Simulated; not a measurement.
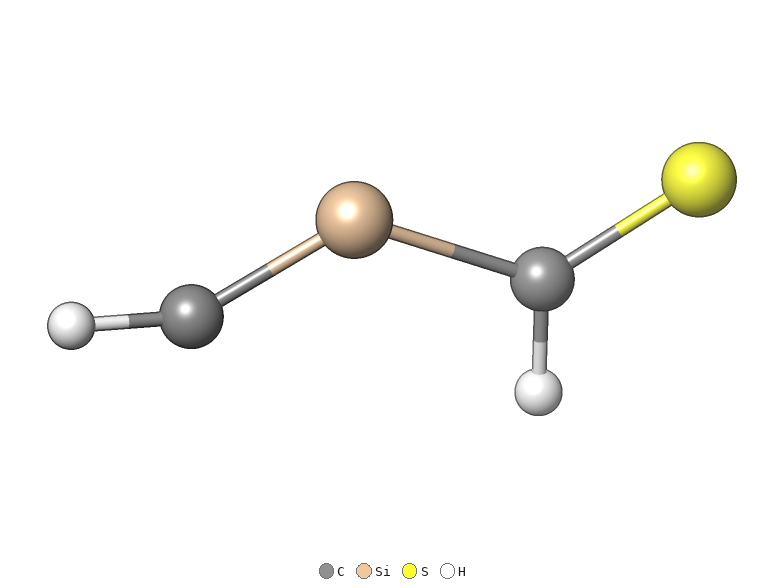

The geometry was computed by an optimisation with PBE0-D4/def2-TZVP. No frequency run is at hand to confirm it as a minimum. Method: RKS PBE0-D4/def2-TZVPP.

Q: What is the HOMO energy (Kohn–Sham orbital)?

A: −6.93 eV.

Q: What is the LUMO energy (Kohn–Sham orbital)?

A: −3.48 eV.

Time and hardware: the PBE0-D4/def2-TZVPP run behind this (6 atoms in its input) took 2.2 s on 2 threads of Arm Neoverse V2. The host was shared, and the program was a development build.
